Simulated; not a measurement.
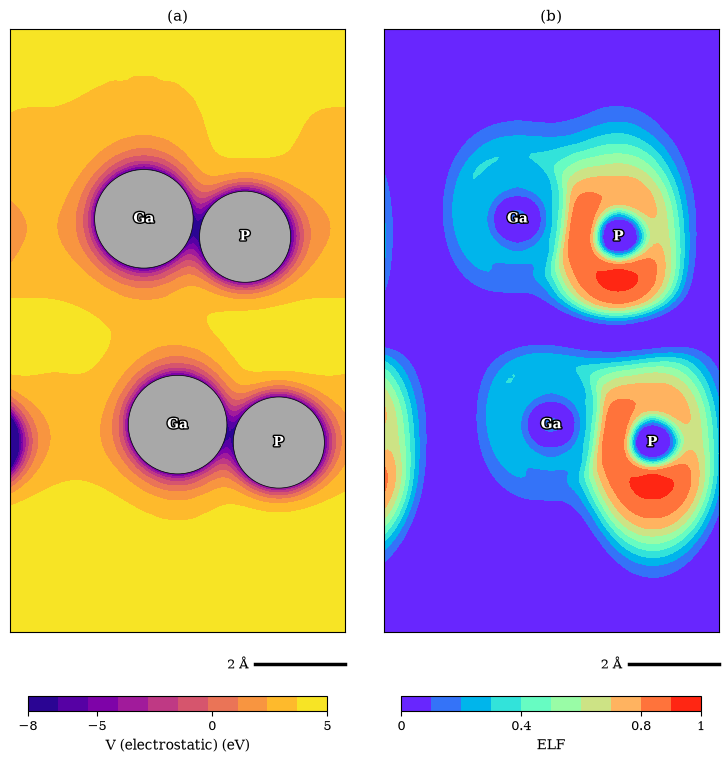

The picture shows: GaP (slab). (a) electrostatic potential (local pseudopotential plus Hartree) felt by an electron; (b) electron localisation function on the (110) plane of the calculation cell, a cut from vacuum to vacuum. Grey discs cover the atomic cores in the potential map.

A point of a scan over the structure, not its minimum; PAW files of the earlier set (soft_1).

The calculation used DFT PBE+D3(BJ), scalar-relativistic, plane waves, PAW.

In a PAW calculation such maps are meaningful between the atoms, not at the nuclei.

```xyz
4
Lattice="3.8812 0.0000 0.0000 -1.9406 3.3612 0.0000 0.0000 0.0000 18.2936" Properties=species:S:1:pos:R:3 pbc="T T T"
Ga    0.0000    2.2408    4.8968
P     1.9406    1.1204    4.5000
Ga   -0.6469    2.6143    9.4536
P     1.2938    1.4939    9.0568
```

> What does the map show?

- The section cuts through Ga and P sites.
- Ga–P (2.28 Å): the ELF peaks at about 0.90 in the valence shell of P, 0.9 Å from its nucleus, and is about 0.75 at the midpoint.
- The ELF also peaks beside P, away from the bonds: lone-pair regions.

Run time: the PBE+D3(BJ) single point behind this (4 atoms in its input) took 33 s of wall time on one thread of Arm Neoverse N1, with a peak memory of 0.43 GiB. The command was `dft run input.yaml --threads 1 --pin off --max-ram 3072MiB --backend cpu --events-out ev --progress --plain --runs-dir out`. The host was shared, and the program was a development build.
